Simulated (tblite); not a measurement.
C$_{3}$F$_{7}$O$_{3}$S (charge −1): geometry relaxation

C$_{3}$F$_{7}$O$_{3}$S, charge −1, SMILES O=S(=O)([O-])C(F)(F)C(F)(F)C(F)(F)F, computed with GFN2-xTB geometry optimisation, gas phase (tblite 0.8.0).

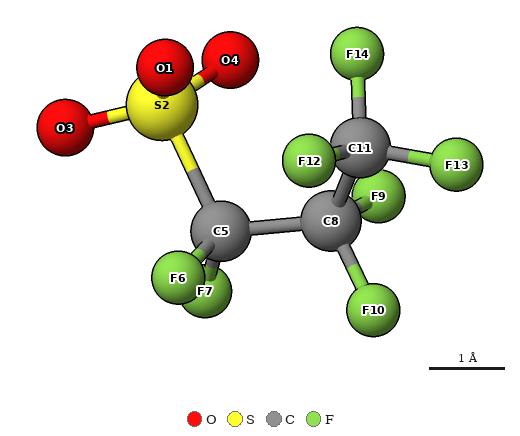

*The starting structure (ball-and-stick view, seen at a tilt; atoms are numbered from 1 in the order of the input).*

Bond lengths as drawn: C–C 1.51 to 1.55 Å, C–F 1.32 to 1.39 Å, C–S 1.90 Å and O–S 1.43 to 1.45 Å.

**Key numbers**

```csv
quantity,value
outcome,converged
total energy,−1503.8240 eV
hardware,"2 CPU threads, shared host"
peak memory,0.18 GiB
```

**Input**
```
{"job": {"kind": "relax", "xc": "GFN2-xTB", "basis": "xTB"}, "charge": -1, "multiplicity": 1}
O      0.753800     1.936600    -0.634600
S      1.601700     0.908200    -0.128000
O      2.911100     0.788200    -0.731200
O      1.559600     0.704700     1.299300
C      0.687000    -0.642200    -0.739500
F      0.376700    -0.495400    -2.061300
F      1.462900    -1.747000    -0.667400
C     -0.579900    -0.855600     0.054800
F     -0.304100    -1.296500     1.293600
F     -1.365100    -1.855700    -0.494600
C     -1.513800     0.374200     0.149400
F     -1.726400     0.952100    -1.021600
F     -2.736300    -0.045600     0.575400
F     -1.129300     1.272600     1.034300
```

The first line tells a small driver script what to run in tblite; the rest is the geometry in Å.

Run as:
```bash
OMP_NUM_THREADS=2 python <driver script> task.json out
```

**What the program printed**
```
step      E/eV     max force
  0   -1503.80857    1.190
  1   -1503.81626    1.011
  2   -1503.82319    0.076
  3   -1503.82353    0.056
  4   -1503.82383    0.052
  5   -1503.82390    0.035
  6   -1503.82393    0.014
  7   -1503.82395    0.016
  8   -1503.82397    0.019
  9   -1503.82399    0.016
 10   -1503.82400    0.010
 11   -1503.82400    0.007
```

**Trajectory as extended XYZ (Å, eV, eV/Å), 12 frames, from step=0 to step=11**
```
14
Properties=species:S:1:pos:R:3:forces:R:3 step=0 energy=-1503.80857
O     0.7538    1.9366   -0.6346   -0.4900   0.5980  -0.3880
S     1.6017    0.9082   -0.1280    0.9610  -0.6120   0.3440
O     2.9111    0.7882   -0.7312   -0.3960   0.0520   0.0620
O     1.5596    0.7047    1.2993   -0.0390  -0.0100   0.0250
C     0.6870   -0.6422   -0.7395    0.0340   0.0900  -0.4360
F     0.3767   -0.4954   -2.0613    0.0310  -0.0090   0.2400
F     1.4629   -1.7470   -0.6674    0.0100  -0.0420   0.0510
C    -0.5799   -0.8556    0.0548   -0.3240  -0.2640   0.0060
F    -0.3041   -1.2965    1.2936   -0.0180   0.0540  -0.0040
F    -1.3651   -1.8557   -0.4946    0.1250   0.1090   0.0420
C    -1.5138    0.3742    0.1494    0.0130   0.0020   0.2190
F    -1.7264    0.9521   -1.0216   -0.0310   0.0090  -0.0560
F    -2.7363   -0.0456    0.5754    0.1680   0.0240  -0.0890
F    -1.1293    1.2726    1.0343   -0.0460  -0.0010  -0.0170
14
Properties=species:S:1:pos:R:3:forces:R:3 step=1 energy=-1503.81626
O     0.7468    1.9452   -0.6402    0.3790  -0.4260   0.1340
S     1.6154    0.8994   -0.1231   -0.8210   0.5660  -0.1660
O     2.9055    0.7890   -0.7303    0.3930  -0.0510  -0.2180
O     1.5590    0.7046    1.2996    0.0340  -0.0800   0.2580
C     0.6875   -0.6409   -0.7457   -0.0190   0.0640  -0.0670
F     0.3772   -0.4955   -2.0579    0.0060   0.0040   0.0180
F     1.4631   -1.7476   -0.6667    0.0180  -0.0610   0.0230
C    -0.5845   -0.8594    0.0549   -0.0820  -0.0520  -0.0630
F    -0.3044   -1.2958    1.2935   -0.0060   0.0140   0.0370
F    -1.3633   -1.8542   -0.4940    0.0400   0.0010  -0.0030
C    -1.5136    0.3743    0.1525    0.0380   0.0300   0.0320
F    -1.7269    0.9522   -1.0224   -0.0150  -0.0340   0.0200
F    -2.7339   -0.0453    0.5742    0.0550  -0.0020  -0.0380
F    -1.1300    1.2725    1.0340   -0.0180   0.0270   0.0340
14
Properties=species:S:1:pos:R:3:forces:R:3 step=2 energy=-1503.82319
O     0.7495    1.9421   -0.6394    0.0520  -0.0410  -0.0370
S     1.6093    0.9037   -0.1241   -0.0190   0.0670   0.0190
O     2.9085    0.7886   -0.7322   -0.0350   0.0050  -0.0350
O     1.5593    0.7039    1.3020    0.0030  -0.0270   0.0570
C     0.6874   -0.6402   -0.7468   -0.0150   0.0200   0.0000
F     0.3773   -0.4955   -2.0574   -0.0050   0.0080  -0.0290
F     1.4632   -1.7482   -0.6664   -0.0070  -0.0180   0.0180
C    -0.5857   -0.8602    0.0544   -0.0230  -0.0230  -0.0390
F    -0.3044   -1.2956    1.2938   -0.0130   0.0150   0.0180
F    -1.3628   -1.8540   -0.4940    0.0150  -0.0200  -0.0140
C    -1.5132    0.3745    0.1531    0.0260   0.0020   0.0170
F    -1.7270    0.9520   -1.0222   -0.0060  -0.0220   0.0160
F    -2.7332   -0.0453    0.5737    0.0350  -0.0030  -0.0270
F    -1.1302    1.2728    1.0343   -0.0080   0.0360   0.0360
14
Properties=species:S:1:pos:R:3:forces:R:3 step=3 energy=-1503.82353
O     0.7502    1.9416   -0.6401    0.0150   0.0040  -0.0440
S     1.6092    0.9046   -0.1238    0.0090   0.0020   0.0550
O     2.9079    0.7887   -0.7328   -0.0300   0.0070  -0.0280
O     1.5593    0.7034    1.3029    0.0030  -0.0120   0.0160
C     0.6872   -0.6399   -0.7470   -0.0060   0.0060   0.0010
F     0.3772   -0.4953   -2.0578   -0.0020   0.0070  -0.0210
F     1.4631   -1.7485   -0.6661   -0.0160  -0.0020   0.0140
C    -0.5861   -0.8606    0.0537   -0.0020  -0.0110  -0.0130
F    -0.3046   -1.2953    1.2941   -0.0160   0.0150   0.0020
F    -1.3625   -1.8543   -0.4942    0.0080  -0.0240  -0.0160
C    -1.5128    0.3746    0.1534    0.0220   0.0050   0.0130
F    -1.7271    0.9516   -1.0220   -0.0010  -0.0140   0.0130
F    -2.7326   -0.0453    0.5733    0.0230  -0.0070  -0.0170
F    -1.1303    1.2733    1.0349   -0.0070   0.0230   0.0230
14
Properties=species:S:1:pos:R:3:forces:R:3 step=4 energy=-1503.82383
O     0.7512    1.9413   -0.6418   -0.0060   0.0220  -0.0180
S     1.6091    0.9055   -0.1220    0.0360  -0.0320  -0.0190
O     2.9068    0.7889   -0.7340   -0.0400   0.0050   0.0040
O     1.5595    0.7028    1.3041    0.0010   0.0000   0.0220
C     0.6869   -0.6394   -0.7472    0.0000  -0.0070   0.0000
F     0.3771   -0.4951   -2.0586    0.0060   0.0050   0.0000
F     1.4626   -1.7488   -0.6655   -0.0210   0.0110   0.0080
C    -0.5866   -0.8613    0.0529    0.0170   0.0090   0.0110
F    -0.3052   -1.2947    1.2943   -0.0150   0.0090  -0.0110
F    -1.3621   -1.8552   -0.4948    0.0020  -0.0190  -0.0120
C    -1.5119    0.3747    0.1541    0.0090   0.0040   0.0010
F    -1.7272    0.9510   -1.0215    0.0090   0.0000   0.0060
F    -2.7315   -0.0456    0.5725    0.0040  -0.0110   0.0020
F    -1.1306    1.2744    1.0359   -0.0030   0.0030   0.0050
14
Properties=species:S:1:pos:R:3:forces:R:3 step=5 energy=-1503.82390
O     0.7516    1.9413   -0.6424   -0.0020   0.0130  -0.0050
S     1.6093    0.9055   -0.1219   -0.0110  -0.0260   0.0200
O     2.9060    0.7890   -0.7344    0.0000  -0.0010  -0.0070
O     1.5595    0.7025    1.3049    0.0030   0.0080  -0.0200
C     0.6868   -0.6394   -0.7472   -0.0010  -0.0030   0.0000
F     0.3772   -0.4949   -2.0588    0.0070   0.0040   0.0050
F     1.4622   -1.7487   -0.6652   -0.0140   0.0060   0.0060
C    -0.5864   -0.8613    0.0529    0.0100   0.0100   0.0070
F    -0.3056   -1.2944    1.2943   -0.0110   0.0040  -0.0060
F    -1.3619   -1.8557   -0.4951    0.0060  -0.0080  -0.0070
C    -1.5115    0.3749    0.1542    0.0030   0.0010   0.0000
F    -1.7271    0.9508   -1.0213    0.0100   0.0050   0.0010
F    -2.7311   -0.0458    0.5723    0.0020  -0.0110   0.0060
F    -1.1308    1.2747    1.0363   -0.0020  -0.0030   0.0000
14
Properties=species:S:1:pos:R:3:forces:R:3 step=6 energy=-1503.82393
O     0.7517    1.9415   -0.6427    0.0020   0.0010   0.0030
S     1.6091    0.9052   -0.1217   -0.0110  -0.0070  -0.0040
O     2.9057    0.7890   -0.7346   -0.0010  -0.0040  -0.0030
O     1.5596    0.7026    1.3049    0.0010   0.0050  -0.0090
C     0.6867   -0.6394   -0.7472   -0.0020   0.0020   0.0010
F     0.3773   -0.4948   -2.0588    0.0060   0.0040   0.0050
F     1.4618   -1.7486   -0.6650   -0.0080  -0.0010   0.0050
C    -0.5863   -0.8612    0.0529    0.0000   0.0050   0.0000
F    -0.3059   -1.2942    1.2942   -0.0070   0.0010   0.0000
F    -1.3617   -1.8559   -0.4953    0.0100   0.0000  -0.0030
C    -1.5113    0.3749    0.1543   -0.0010  -0.0010  -0.0010
F    -1.7270    0.9508   -1.0212    0.0090   0.0060   0.0000
F    -2.7310   -0.0460    0.5723    0.0040  -0.0090   0.0050
F    -1.1308    1.2748    1.0364   -0.0010  -0.0040   0.0000
14
Properties=species:S:1:pos:R:3:forces:R:3 step=7 energy=-1503.82395
O     0.7518    1.9416   -0.6428    0.0020  -0.0040   0.0060
S     1.6089    0.9049   -0.1218   -0.0070   0.0080  -0.0120
O     2.9054    0.7890   -0.7347    0.0000  -0.0070  -0.0030
O     1.5597    0.7027    1.3048   -0.0010   0.0020  -0.0020
C     0.6866   -0.6394   -0.7472   -0.0020   0.0040   0.0030
F     0.3775   -0.4946   -2.0587    0.0040   0.0040   0.0020
F     1.4614   -1.7486   -0.6648   -0.0030  -0.0060   0.0050
C    -0.5861   -0.8610    0.0530   -0.0070  -0.0010  -0.0040
F    -0.3063   -1.2941    1.2941   -0.0040   0.0000   0.0050
F    -1.3614   -1.8561   -0.4956    0.0100   0.0050  -0.0020
C    -1.5112    0.3749    0.1543   -0.0030  -0.0020   0.0000
F    -1.7266    0.9509   -1.0211    0.0060   0.0060   0.0000
F    -2.7308   -0.0464    0.5724    0.0040  -0.0070   0.0030
F    -1.1309    1.2748    1.0365   -0.0010  -0.0030   0.0010
14
Properties=species:S:1:pos:R:3:forces:R:3 step=8 energy=-1503.82397
O     0.7519    1.9417   -0.6428   -0.0010  -0.0040   0.0050
S     1.6086    0.9046   -0.1220    0.0010   0.0150  -0.0120
O     2.9052    0.7888   -0.7350    0.0010  -0.0080  -0.0040
O     1.5597    0.7029    1.3046   -0.0020   0.0000   0.0010
C     0.6865   -0.6393   -0.7471    0.0000   0.0030   0.0030
F     0.3778   -0.4944   -2.0586    0.0030   0.0030   0.0000
F     1.4610   -1.7486   -0.6644    0.0000  -0.0070   0.0040
C    -0.5862   -0.8609    0.0529   -0.0080  -0.0030  -0.0050
F    -0.3067   -1.2939    1.2941   -0.0020   0.0000   0.0060
F    -1.3609   -1.8562   -0.4958    0.0070   0.0060  -0.0020
C    -1.5112    0.3749    0.1543   -0.0030  -0.0020   0.0000
F    -1.7262    0.9512   -1.0210    0.0020   0.0050   0.0010
F    -2.7305   -0.0469    0.5726    0.0020  -0.0040   0.0000
F    -1.1310    1.2747    1.0366    0.0000  -0.0030   0.0020
14
Properties=species:S:1:pos:R:3:forces:R:3 step=9 energy=-1503.82399
O     0.7520    1.9418   -0.6429   -0.0050  -0.0010   0.0020
S     1.6084    0.9046   -0.1222    0.0070   0.0130  -0.0060
O     2.9049    0.7885   -0.7353    0.0020  -0.0070  -0.0050
O     1.5597    0.7030    1.3044   -0.0020   0.0000   0.0020
C     0.6864   -0.6392   -0.7469    0.0020   0.0010   0.0030
F     0.3781   -0.4941   -2.0585    0.0010   0.0020  -0.0010
F     1.4606   -1.7488   -0.6641    0.0010  -0.0060   0.0030
C    -0.5863   -0.8608    0.0529   -0.0040  -0.0030  -0.0020
F    -0.3071   -1.2938    1.2942   -0.0010   0.0000   0.0050
F    -1.3604   -1.8562   -0.4961    0.0020   0.0030  -0.0030
C    -1.5112    0.3749    0.1543   -0.0010  -0.0010   0.0000
F    -1.7258    0.9515   -1.0209   -0.0020   0.0030   0.0020
F    -2.7303   -0.0474    0.5727   -0.0010  -0.0010  -0.0030
F    -1.1311    1.2746    1.0368    0.0000  -0.0020   0.0030
14
Properties=species:S:1:pos:R:3:forces:R:3 step=10 energy=-1503.82400
O     0.7519    1.9419   -0.6428   -0.0050   0.0010  -0.0010
S     1.6084    0.9047   -0.1224    0.0080   0.0060   0.0000
O     2.9048    0.7881   -0.7356    0.0020  -0.0050  -0.0050
O     1.5597    0.7031    1.3042   -0.0010   0.0010   0.0000
C     0.6864   -0.6391   -0.7468    0.0040  -0.0010   0.0020
F     0.3783   -0.4939   -2.0584    0.0010   0.0010   0.0010
F     1.4603   -1.7490   -0.6638    0.0010  -0.0030   0.0020
C    -0.5864   -0.8607    0.0528    0.0020  -0.0020   0.0010
F    -0.3075   -1.2937    1.2944   -0.0010   0.0000   0.0020
F    -1.3599   -1.8562   -0.4964   -0.0020   0.0000  -0.0040
C    -1.5112    0.3749    0.1544    0.0000   0.0000   0.0000
F    -1.7256    0.9518   -1.0208   -0.0050   0.0020   0.0030
F    -2.7301   -0.0478    0.5728   -0.0030   0.0010  -0.0050
F    -1.1312    1.2745    1.0369    0.0000  -0.0030   0.0030
14
Properties=species:S:1:pos:R:3:forces:R:3 step=11 energy=-1503.82400
O     0.7517    1.9419   -0.6429   -0.0030   0.0020  -0.0030
S     1.6085    0.9050   -0.1226    0.0050  -0.0010   0.0030
O     2.9048    0.7878   -0.7359    0.0010  -0.0010  -0.0040
O     1.5596    0.7033    1.3041    0.0020   0.0030  -0.0010
C     0.6865   -0.6391   -0.7466    0.0040  -0.0010   0.0010
F     0.3785   -0.4938   -2.0584    0.0010   0.0000   0.0020
F     1.4601   -1.7492   -0.6635    0.0000  -0.0010   0.0010
C    -0.5864   -0.8608    0.0528    0.0040   0.0000   0.0020
F    -0.3077   -1.2937    1.2945   -0.0010   0.0000  -0.0010
F    -1.3597   -1.8562   -0.4966   -0.0040  -0.0010  -0.0040
C    -1.5112    0.3748    0.1544    0.0010   0.0000   0.0010
F    -1.7255    0.9520   -1.0206   -0.0060   0.0010   0.0030
F    -2.7301   -0.0480    0.5727   -0.0040   0.0020  -0.0050
F    -1.1312    1.2743    1.0371    0.0000  -0.0030   0.0030
```

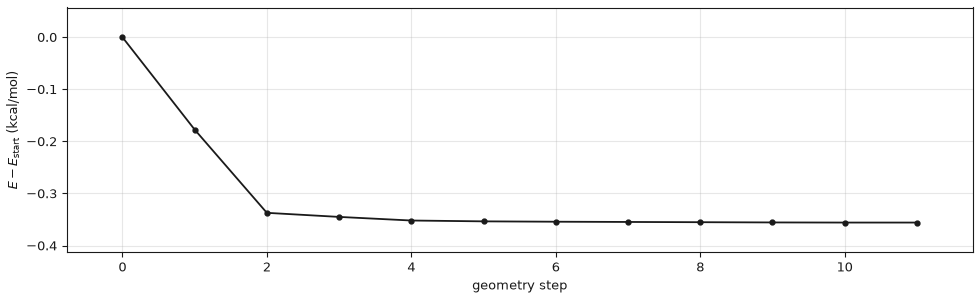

*Progress of the relaxation, step by step (steps are counted from 0).*

The largest move after the best rigid fit is that of O1, 0.010 Å. Largest moves by element: O 0.010 Å, S 0.009 Å, C 0.009 Å, F 0.007 Å. Among the contacts that change: O1–S2 1.426 → 1.442 Å, C5–F6 1.366 → 1.355 Å, C8–F10 1.385 → 1.375 Å, C5–C8 1.510 → 1.519 Å. Over 11 geometry steps the energy falls by 0.36 kcal/mol. The largest force component goes from 0.96 to 0.006 eV/Å. (Atoms are counted from 1 in the order of the input.)

Timing: the GFN2-xTB geometry optimisation behind this (14 atoms in its input) needed 0.08 s (wall time) on 2 threads of Intel Xeon 6975P-C. The machine was shared with other jobs.
